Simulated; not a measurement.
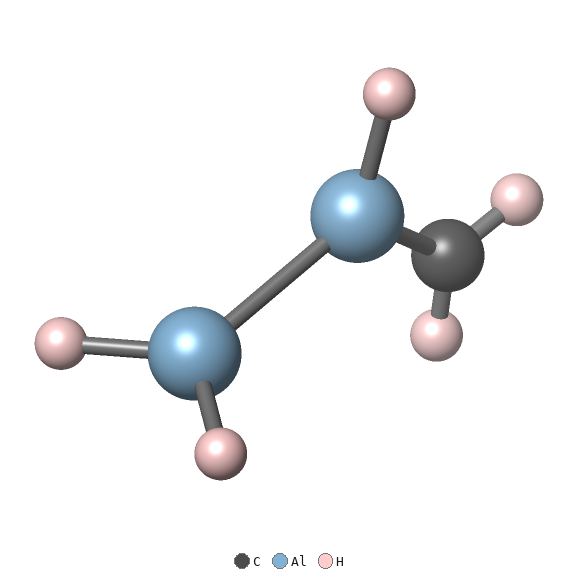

The species is neutral and a spin doublet. The computed structure is the end point of a PBE0-D4/def2-TZVP optimisation. No frequency run is at hand to confirm it as a minimum. Properties computed with UKS PBE-D4/def2-TZVPP.

What does the calculation give?

The species is CH5Al2 (`[CH2][AlH][AlH2]`).
- ⟨S²⟩ of the determinant: 0.753
- dispersion correction: −11.5 kJ/mol

Cost: the PBE-D4/def2-TZVPP run behind this (8 atoms in its input) took 3.8 s on 2 threads of Arm Neoverse V2. The host was shared with other jobs. The program was a development build.
